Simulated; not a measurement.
```xyz
8
charge 0, multiplicity 2
C    -0.6782    1.0119   -0.6844
C     0.0830    0.0108    0.0352
Si    0.8495   -1.2333    0.8451
H    -1.6530    0.6159   -1.0012
H    -0.1596    1.3468   -1.5901
H    -0.8779    1.8953   -0.0670
H     2.1952   -1.0766    1.4376
H     0.2411   -2.5708    1.0248
```

Describe the molecule in this file.

Formula C₂H₅Si. SMILES: `C[C]=[SiH2]`. It has no ring. Among its groups: Si–H bond. This geometry has Cs symmetry. It is an open-shell species. Coordination: 1 C tetrahedral; 1 C linear; 1 Si trigonal planar.

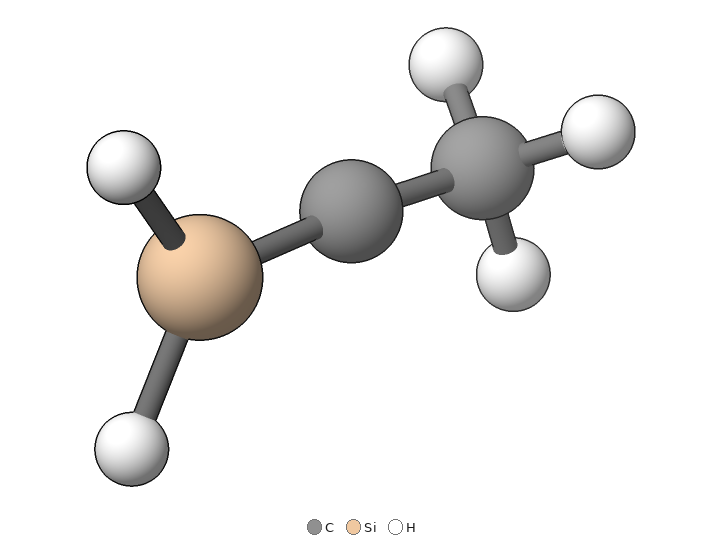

(Drawn from a calculation with the program.)

Timing: the B3LYP-D4/def2-TZVPP run behind this (8 atoms in its input) took 4.4 s of wall time on 2 threads of Arm Neoverse V2. The host was shared, so the time is rough. The program was a development build.
